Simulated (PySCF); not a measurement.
Run report: CH12Ge4, geometry relaxation

CH12Ge4 (C(GeH3)4), computed with PBE0-D3(BJ)/def2-SVP geometry optimisation, gas phase (PySCF 2.14.0).

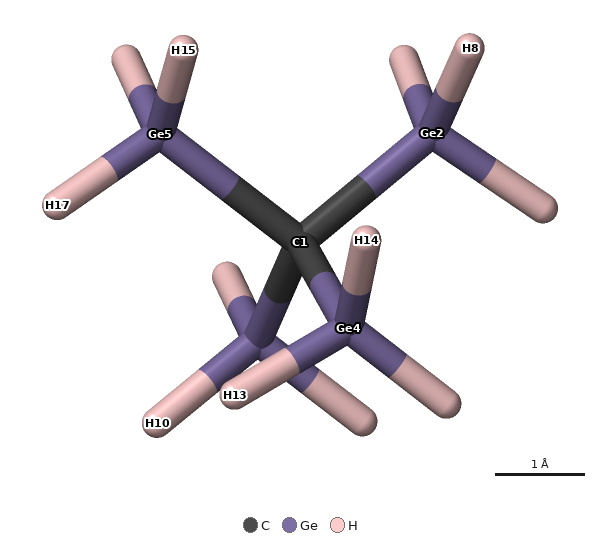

*The input geometry (stick view, seen on its broad side; atoms are numbered from 1 in the order of the input). Sticks mark near contacts.*

Bond lengths as drawn: C–Ge 1.92 to 2.03 Å and Ge–H 1.40 to 1.54 Å.

**The input**
```
{"job": {"xc": "PBE0", "basis": "def2-SVP", "d3": "d3bj", "grid": 1, "maxiter": 40, "shake": 0.03, "kind": "geom"}, "charge": 0, "multiplicity": 1}
C      0.061760    -0.077330     0.012370
Ge     0.605980     1.286790    -1.338160
Ge    -0.074570    -1.800920    -0.824120
Ge     1.304800     0.025990     1.538920
Ge    -1.822020     0.453780     0.548810
H     -0.292750     1.331290    -2.538220
H      2.038310     0.960680    -1.802840
H      0.699440     2.703560    -0.772340
H     -0.936090    -1.828990    -1.928030
H     -0.492860    -2.828570     0.220540
H      1.332970    -2.199240    -1.230790
H      2.623140    -0.345110     1.170750
H      0.668420    -0.926550     2.568130
H      1.198660     1.390090     2.199370
H     -1.855270     1.809200     1.201340
H     -2.768540     0.515170    -0.557370
H     -2.319920    -0.470440     1.591890
```

The first line tells a small driver script what to run in PySCF; the rest is the geometry in Å.

Launch command:
```bash
OMP_NUM_THREADS=1 python <driver script> task.json out
```

**What the program printed**
```
step   0  E = -8351.11806894  max force = 0.061362
step   1  E = -8351.14287144  max force = 0.006803
step   2  E = -8351.14412056  max force = 0.003190
step   3  E = -8351.14444959  max force = 0.000687
step   4  E = -8351.14447945  max force = 0.000411
step   5  E = -8351.14449292  max force = 0.000216
optimisation converged
```

**Trajectory as extended XYZ (Å, eV, eV/Å), 6 frames, from step=0 to step=5**
```
17
Properties=species:S:1:pos:R:3:forces:R:3 step=0 energy=-227245.49747
C     0.0618   -0.0773    0.0124   -0.9780   1.7162  -0.2633
Ge    0.6060    1.2868   -1.3382    0.7382  -0.3465   0.5580
Ge   -0.0746   -1.8009   -0.8241    2.1700  -0.4676   2.3827
Ge    1.3048    0.0260    1.5389   -3.1554   0.1079   0.6741
Ge   -1.8220    0.4538    0.5488    1.9382   0.0840   0.6513
H    -0.2928    1.3313   -2.5382   -0.5441  -0.1000  -0.5685
H     2.0383    0.9607   -1.8028    0.0629  -0.1107  -0.0946
H     0.6994    2.7036   -0.7723   -0.1484   0.1782   0.2813
H    -0.9361   -1.8290   -1.9280   -2.0053   0.0403  -2.4956
H    -0.4929   -2.8286    0.2205   -0.2443  -0.2187   0.2221
H     1.3330   -2.1992   -1.2308    0.4265  -0.1761  -0.2957
H     2.6231   -0.3451    1.1707    2.4482  -0.6422  -0.6698
H     0.6684   -0.9265    2.5681    0.2397  -0.2057   0.1282
H     1.1987    1.3901    2.1994    0.1568   0.4486  -0.0258
H    -1.8553    1.8092    1.2013    0.1967   0.7313   0.2361
H    -2.7685    0.5152   -0.5574   -0.9114  -0.1107  -1.4683
H    -2.3199   -0.4704    1.5919   -0.3902  -0.9282   0.7477
17
Properties=species:S:1:pos:R:3:forces:R:3 step=1 energy=-227246.17238
C     0.0368   -0.0431    0.0190   -0.3008   0.3498  -0.3269
Ge    0.6079    1.2886   -1.3182    0.2777   0.0465  -0.1333
Ge   -0.0533   -1.8197   -0.8153    0.3012  -0.2304   0.1260
Ge    1.2449    0.0368    1.5643   -0.2296  -0.1825   0.1374
Ge   -1.7861    0.4718    0.5657   -0.1328   0.0414   0.2829
H    -0.3391    1.2995   -2.5419    0.0342  -0.0446   0.1041
H     2.0452    0.9562   -1.7882   -0.0887  -0.0152  -0.0196
H     0.6448    2.7051   -0.7011   -0.0743  -0.0672   0.0296
H    -1.0093   -1.8165   -2.0346    0.0963   0.0348   0.1412
H    -0.5289   -2.8518    0.2355   -0.0689   0.0712  -0.0842
H     1.3710   -2.2520   -1.2536   -0.1465   0.0708  -0.0529
H     2.6811   -0.3459    1.1380   -0.1031   0.0604   0.0884
H     0.6945   -0.9313    2.6392    0.1639  -0.0390  -0.0576
H     1.1762    1.4510    2.1792    0.1359   0.0076  -0.1014
H    -1.7770    1.8835    1.2092    0.0363  -0.1168  -0.0886
H    -2.7276    0.4972   -0.6651    0.0949  -0.0559   0.1102
H    -2.3097   -0.5301    1.6284    0.0043   0.0691  -0.1554
17
Properties=species:S:1:pos:R:3:forces:R:3 step=2 energy=-227246.20637
C     0.0237   -0.0282    0.0139   -0.1534   0.1640  -0.1434
Ge    0.6193    1.2888   -1.3261    0.1060   0.0139  -0.0106
Ge   -0.0388   -1.8143   -0.8040    0.0843  -0.0800   0.0460
Ge    1.2273    0.0292    1.5655   -0.0712  -0.0619   0.0326
Ge   -1.7974    0.4764    0.5750   -0.0396  -0.0029   0.0749
H    -0.3333    1.2828   -2.5396    0.0053  -0.0169   0.0233
H     2.0492    0.9490   -1.7980   -0.0277  -0.0173  -0.0064
H     0.6341    2.6998   -0.7026   -0.0248  -0.0132   0.0070
H    -0.9911   -1.8003   -2.0226    0.0603  -0.0034   0.0770
H    -0.5369   -2.8403    0.2355   -0.0378   0.0150  -0.0243
H     1.3765   -2.2369   -1.2533   -0.0310   0.0319  -0.0326
H     2.6603   -0.3489    1.1326   -0.0463   0.0254   0.0482
H     0.7181   -0.9495    2.6443    0.0563  -0.0387  -0.0269
H     1.1986    1.4490    2.1664    0.0723   0.0129  -0.0329
H    -1.7831    1.8849    1.2079    0.0164  -0.0280  -0.0250
H    -2.7304    0.4883   -0.6565    0.0236  -0.0219   0.0534
H    -2.3246   -0.5305    1.6218    0.0073   0.0212  -0.0603
17
Properties=species:S:1:pos:R:3:forces:R:3 step=3 energy=-227246.21533
C     0.0084   -0.0111    0.0075   -0.0353   0.0257  -0.0081
Ge    0.6257    1.2922   -1.3330   -0.0044  -0.0009   0.0232
Ge   -0.0275   -1.8081   -0.7913   -0.0068  -0.0036   0.0081
Ge    1.2136    0.0245    1.5612    0.0100   0.0100   0.0000
Ge   -1.8104    0.4822    0.5800    0.0155  -0.0096  -0.0220
H    -0.3267    1.2738   -2.5446    0.0005   0.0056  -0.0107
H     2.0506    0.9352   -1.7993    0.0064  -0.0052   0.0002
H     0.6314    2.7036   -0.7120    0.0054   0.0022  -0.0092
H    -0.9714   -1.8048   -2.0110    0.0059  -0.0145   0.0032
H    -0.5378   -2.8304    0.2438    0.0001   0.0011   0.0022
H     1.3885   -2.2128   -1.2454    0.0111   0.0048  -0.0019
H     2.6421   -0.3565    1.1248    0.0026  -0.0029  -0.0011
H     0.7278   -0.9716    2.6326   -0.0077  -0.0111  -0.0062
H     1.2277    1.4441    2.1637    0.0095  -0.0035   0.0021
H    -1.7925    1.8891    1.2088   -0.0019   0.0087   0.0053
H    -2.7491    0.4824   -0.6430   -0.0115   0.0023   0.0034
H    -2.3289   -0.5323    1.6175    0.0005  -0.0092   0.0113
17
Properties=species:S:1:pos:R:3:forces:R:3 step=4 energy=-227246.21614
C     0.0030   -0.0056    0.0050   -0.0212   0.0168  -0.0055
Ge    0.6259    1.2947   -1.3357   -0.0086  -0.0105   0.0138
Ge   -0.0250   -1.8062   -0.7871   -0.0030   0.0022  -0.0003
Ge    1.2108    0.0239    1.5576    0.0159   0.0036   0.0019
Ge   -1.8152    0.4837    0.5812    0.0144  -0.0087  -0.0138
H    -0.3221    1.2773   -2.5511    0.0003   0.0048  -0.0058
H     2.0507    0.9300   -1.7974    0.0044  -0.0013   0.0013
H     0.6355    2.7077   -0.7192    0.0046   0.0035  -0.0041
H    -0.9660   -1.8166   -2.0080   -0.0033  -0.0073  -0.0050
H    -0.5323   -2.8261    0.2517    0.0041  -0.0010   0.0060
H     1.3943   -2.2031   -1.2385    0.0074   0.0003   0.0031
H     2.6372   -0.3612    1.1179    0.0042  -0.0037  -0.0064
H     0.7241   -0.9784    2.6230   -0.0090  -0.0013  -0.0012
H     1.2359    1.4405    2.1661   -0.0019  -0.0020   0.0041
H    -1.7981    1.8905    1.2108   -0.0033   0.0053   0.0039
H    -2.7606    0.4816   -0.6364   -0.0066   0.0030  -0.0017
H    -2.3266   -0.5333    1.6202    0.0015  -0.0038   0.0096
17
Properties=species:S:1:pos:R:3:forces:R:3 step=5 energy=-227246.21651
C    -0.0021   -0.0006    0.0023   -0.0077   0.0074  -0.0065
Ge    0.6251    1.2965   -1.3386   -0.0002  -0.0053  -0.0006
Ge   -0.0228   -1.8047   -0.7832    0.0017  -0.0007  -0.0034
Ge    1.2091    0.0238    1.5532    0.0111  -0.0055   0.0027
Ge   -1.8190    0.4848    0.5822    0.0017  -0.0038   0.0018
H    -0.3182    1.2824   -2.5580   -0.0006   0.0012   0.0004
H     2.0500    0.9249   -1.7953    0.0007   0.0011   0.0003
H     0.6404    2.7113   -0.7262    0.0010   0.0010   0.0003
H    -0.9625   -1.8310   -2.0049   -0.0039   0.0006  -0.0023
H    -0.5235   -2.8212    0.2622    0.0041  -0.0009   0.0034
H     1.4003   -2.1939   -1.2307    0.0008  -0.0017   0.0031
H     2.6330   -0.3661    1.1085    0.0001  -0.0008  -0.0039
H     0.7186   -0.9828    2.6131   -0.0031   0.0045   0.0021
H     1.2416    1.4371    2.1684   -0.0054  -0.0002   0.0018
H    -1.8042    1.8919    1.2124   -0.0017   0.0004   0.0000
H    -2.7717    0.4805   -0.6299    0.0004   0.0008  -0.0018
H    -2.3223   -0.5335    1.6247    0.0011   0.0017   0.0025
```

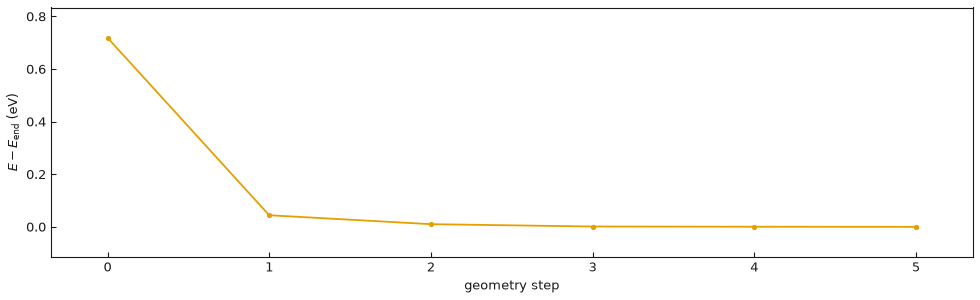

*Progress of the relaxation, step by step (steps are counted from 0).*

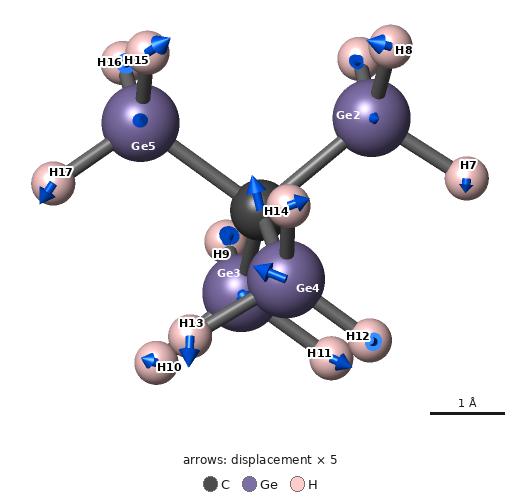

*The starting structure with the displacements as blue arrows, magnified 5 times (ball-and-stick view, seen at a tilt). The two geometries are laid on each other by the best rigid fit.*

The largest moves after the best rigid fit, 0.10 Å, are those of C1, Ge4 and H15. Largest moves by element: C 0.10 Å, Ge 0.10 Å, H 0.10 Å. Distances before and after: Ge3–H9 1.401 → 1.542 Å, Ge4–H12 1.418 → 1.542 Å, Ge5–H16 1.457 → 1.542 Å, Ge5–H17 1.480 → 1.542 Å. Among the angles that change: C1–Ge4–H13 103.0° → 109.7°, Ge3–C1–Ge4 115.4° → 109.4°, H13–Ge4–H14 103.6° → 109.3°. After 5 geometry steps the energy has fallen by 0.719 eV. The largest force component goes from 3.2 to 0.011 eV/Å. (Atoms are counted from 1 in the order of the input.)

**Summary**

```csv
quantity,value
outcome,converged
total energy,−8351.144493 hartree
dipole moment,0.01 D
point group,Td
hardware,"1 CPU thread, shared host"
wall time,11 min
peak memory,1.3 GiB
```

Hardware: one thread of Intel Xeon at 2.5 GHz. The machine was shared with other jobs.
